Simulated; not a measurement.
# Calculations on CH6BCl

### Relaxation

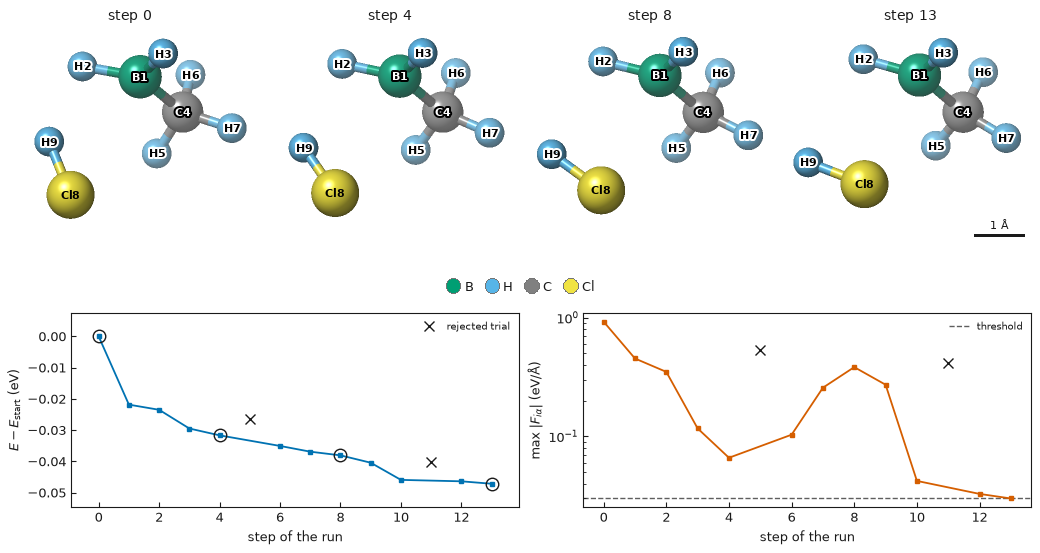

Frames of a relaxation of CH₆BCl, marked on the history of the run. A ball-and-stick model, seen from a free direction.

The run was meant to prepare an end point of a later path (reaction) calculation, from a guessed geometry; whether the relaxed structure still is that end point isn't judged here.

Method: RKS B3LYP-D4/def2-SVP.

Input file:
```yaml
crystal:
  periodic: [false, false, false]
  atoms:
    - { symbol: B, position_ang: [-0.075998, 0.217708, 0.019229] }
    - { symbol: H, position_ang: [-0.132576, 0.305071, 1.21645] }
    - { symbol: H, position_ang: [1.011301, 0.364691, -0.484221] }
    - { symbol: C, position_ang: [-1.385247, 0.072769, -0.81006] }
    - { symbol: H, position_ang: [-2.115536, -0.609145, -0.346327] }
    - { symbol: H, position_ang: [-1.864159, 1.076155, -0.791508] }
    - { symbol: H, position_ang: [-1.237747, -0.19689, -1.865448] }
    - { symbol: Cl, position_ang: [0.328322, -2.6585, 0.982431] }
    - { symbol: H, position_ang: [0.12594, -1.495558, 1.608454] }
basis:
  gaussian: { orbitals: def2-SVP }
hamiltonian:
  xc: b3lyp
  dispersion: d4
relax:
  f_tol: 0.03
  max_steps: 50
output:
  orbitals: {}
```

Launched with:
```bash
dft run input.yaml --threads 2 --pin off --max-ram 3072MiB --backend cpu --events-out ev --progress --plain --runs-dir out
```

**What happens along the run?**

H9 moves most after the best rigid fit: 0.66 Å. Largest moves by element: H 0.66 Å, Cl 0.36 Å, B 0.07 Å, C 0.03 Å. Among the contacts that change: B1–Cl8 3.060 → 2.834 Å, Cl8–H9 1.336 → 1.290 Å, B1–H2 1.202 → 1.212 Å, B1–C4 1.557 → 1.563 Å. Over 11 accepted moves (13 points after the start) the energy falls by 0.047 eV. Largest force component: 0.93 eV/Å at the start, 0.03 eV/Å at the end. The line search rejected the trial steps at points 5, 11 of the run, counted from 0. Cost: 21 s on 2 threads of Arm Neoverse V1 (shared host), peak memory 0.14 GiB. From step 0 to 4: H9 moves most (0.19 Å), energy −0.032 eV. From step 4 to 8: H9 moves most (0.32 Å), energy −0.006 eV. From step 8 to 13: H9 moves most (0.18 Å), energy −0.009 eV.

```
step  E − E(0), eV  largest force component, eV/Å      note
   0        0.0000                         0.9253          
   1       -0.0218                         0.4532          
   2       -0.0235                         0.3495          
   3       -0.0295                         0.1167          
   4       -0.0316                         0.0661          
   5       -0.0264                         0.5383  rejected
   6       -0.0350                         0.1033          
   7       -0.0369                         0.2572          
   8       -0.0381                         0.3833          
   9       -0.0404                         0.2725          
  10       -0.0459                         0.0422          
  11       -0.0402                         0.4131  rejected
  12       -0.0464                         0.0328          
  13       -0.0471                         0.0300
```

### Relaxation

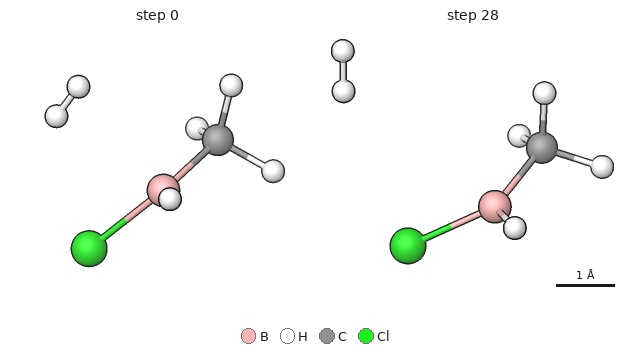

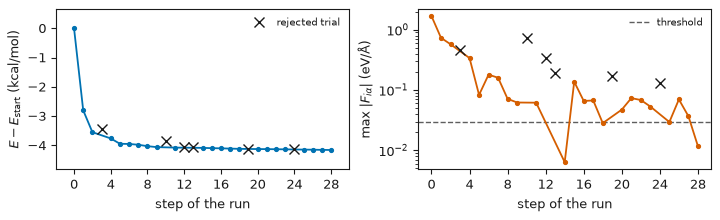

First and last geometry of a relaxation of CH₆BCl, with the history of the run. Style: ball-and-stick. Shown at a tilt.

The run was meant to prepare an end point of a later path (reaction) calculation, from a guessed geometry; whether the relaxed structure still is that end point isn't judged here.

The calculation used an electronic-structure code, RKS B3LYP-D4/def2-SVP. (no spin polarisation; force threshold 0.03 eV/Å; at most 50 steps)

What do the curves and the structures tell?

Answer. It converged. An H atom moves most after the best rigid fit: 1.08 Å. Largest moves by element: H 1.08 Å, B 0.41 Å, C 0.21 Å, Cl 0.16 Å. Near-neighbour distances that change, for instance: B–Cl 1.828 → 1.765 Å, H–H 0.720 → 0.761 Å, B–C 1.551 → 1.556 Å. Bond angles that change, for instance: B–C–H 111.2° → 108.3°, B–C–H 107.0° → 109.8°. Among other motions, groups turn about B–C by about 20°. Over 22 accepted moves (28 points after the start) the energy falls by 4.16 kcal/mol. The largest force component goes from 1.7 to 0.012 eV/Å. The line search rejected the trial steps at points 3, 10, 12, 13, 19, 24 of the run, counted from 0. The forces were under the threshold at step 14 (counted from 0), but the run went on from there.

```json
{"step": "0", "E − E(0), kcal/mol": "0.00", "largest force component, eV/Å": "1.6861", "note": ""}
{"step": "1", "E − E(0), kcal/mol": "-2.80", "largest force component, eV/Å": "0.7341", "note": ""}
{"step": "2", "E − E(0), kcal/mol": "-3.55", "largest force component, eV/Å": "0.5749", "note": ""}
{"step": "3", "E − E(0), kcal/mol": "-3.43", "largest force component, eV/Å": "0.4586", "note": "rejected"}
{"step": "4", "E − E(0), kcal/mol": "-3.77", "largest force component, eV/Å": "0.3389", "note": ""}
{"step": "5", "E − E(0), kcal/mol": "-3.95", "largest force component, eV/Å": "0.0830", "note": ""}
{"step": "6", "E − E(0), kcal/mol": "-3.95", "largest force component, eV/Å": "0.1798", "note": ""}
{"step": "7", "E − E(0), kcal/mol": "-3.98", "largest force component, eV/Å": "0.1599", "note": ""}
{"step": "8", "E − E(0), kcal/mol": "-4.03", "largest force component, eV/Å": "0.0713", "note": ""}
{"step": "9", "E − E(0), kcal/mol": "-4.06", "largest force component, eV/Å": "0.0621", "note": ""}
{"step": "10", "E − E(0), kcal/mol": "-3.84", "largest force component, eV/Å": "0.7302", "note": "rejected"}
{"step": "11", "E − E(0), kcal/mol": "-4.08", "largest force component, eV/Å": "0.0616", "note": ""}
{"step": "12", "E − E(0), kcal/mol": "-4.05", "largest force component, eV/Å": "0.3422", "note": "rejected"}
{"step": "13", "E − E(0), kcal/mol": "-4.05", "largest force component, eV/Å": "0.1926", "note": "rejected"}
{"step": "14", "E − E(0), kcal/mol": "-4.09", "largest force component, eV/Å": "0.0064", "note": ""}
{"step": "15", "E − E(0), kcal/mol": "-4.10", "largest force component, eV/Å": "0.1372", "note": ""}
{"step": "16", "E − E(0), kcal/mol": "-4.10", "largest force component, eV/Å": "0.0659", "note": ""}
{"step": "17", "E − E(0), kcal/mol": "-4.11", "largest force component, eV/Å": "0.0671", "note": ""}
{"step": "18", "E − E(0), kcal/mol": "-4.12", "largest force component, eV/Å": "0.0282", "note": ""}
{"step": "19", "E − E(0), kcal/mol": "-4.11", "largest force component, eV/Å": "0.1701", "note": "rejected"}
{"step": "20", "E − E(0), kcal/mol": "-4.13", "largest force component, eV/Å": "0.0473", "note": ""}
{"step": "21", "E − E(0), kcal/mol": "-4.13", "largest force component, eV/Å": "0.0734", "note": ""}
{"step": "22", "E − E(0), kcal/mol": "-4.13", "largest force component, eV/Å": "0.0683", "note": ""}
{"step": "23", "E − E(0), kcal/mol": "-4.14", "largest force component, eV/Å": "0.0532", "note": ""}
{"step": "24", "E − E(0), kcal/mol": "-4.13", "largest force component, eV/Å": "0.1328", "note": "rejected"}
{"step": "25", "E − E(0), kcal/mol": "-4.15", "largest force component, eV/Å": "0.0295", "note": ""}
{"step": "26", "E − E(0), kcal/mol": "-4.15", "largest force component, eV/Å": "0.0698", "note": ""}
{"step": "27", "E − E(0), kcal/mol": "-4.16", "largest force component, eV/Å": "0.0368", "note": ""}
{"step": "28", "E − E(0), kcal/mol": "-4.16", "largest force component, eV/Å": "0.0117", "note": ""}
```

Limits of the set-up: the start holds two separate molecules, 2.3 Å apart at their closest, whose relative position is a soft coordinate.

### Path

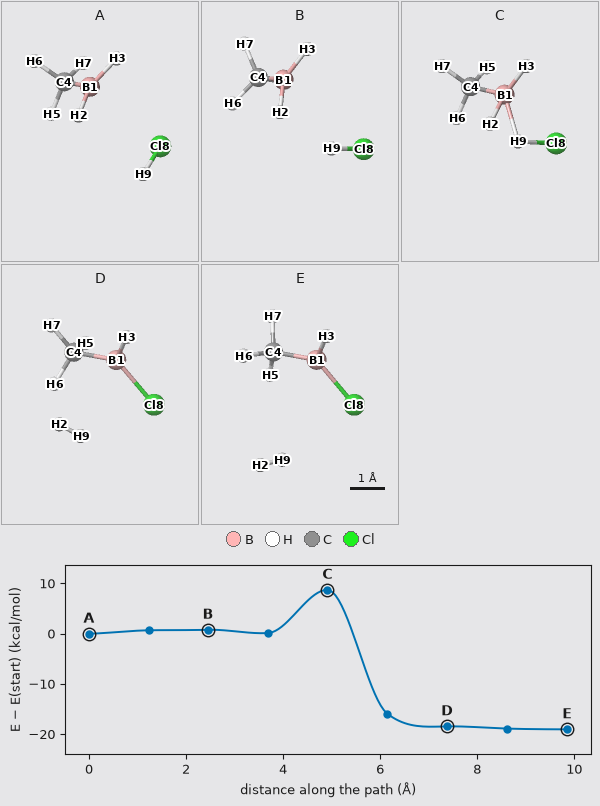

A nudged-elastic-band calculation for CH$_{6}$BCl, made up at the start of CH₅B and HCl. Images are numbered from 0 (start) to 8 (end). Frames A to E are images 0, 2, 4, 6, 8. The picture is a ball-and-stick view, seen from a free direction.

Level of theory: RKS B3LYP-D4/def2-SVP. Settings: 7 movable images; climbing image; force threshold 0.05 eV/Å; iteration limit 60; starting path through a guess of the saddle point.

Q: What happens along the path, and what is the barrier?

A: The highest point, image 4, lies 8.7 kcal/mol above the start and 27.8 kcal/mol above the end; the end is at −19.0 kcal/mol relative to the start. The path has more than one stage, and so few images may leave a stage unresolved. Breaking: B1–H2 (1.21 → 1.30 at the top → 3.85 Å), Cl8–H9 (1.29 → 1.52 at the top → 3.07 Å). Forming: B1–Cl8 (2.83 → 2.19 at the top → 1.77 Å), H2–H9 (2.68 → 1.09 at the top → 0.76 Å). The band converged in 23 iterations. The largest component of the band force went from 4.1 to 0.032 eV/Å. The climbing image converged on the top of the path. Its vibrational analysis gives one imaginary mode (770i cm⁻¹), as a transition state must have.

Limits of the set-up: the start holds two separate molecules, 2.7 Å apart at their closest, whose relative position is a soft coordinate.
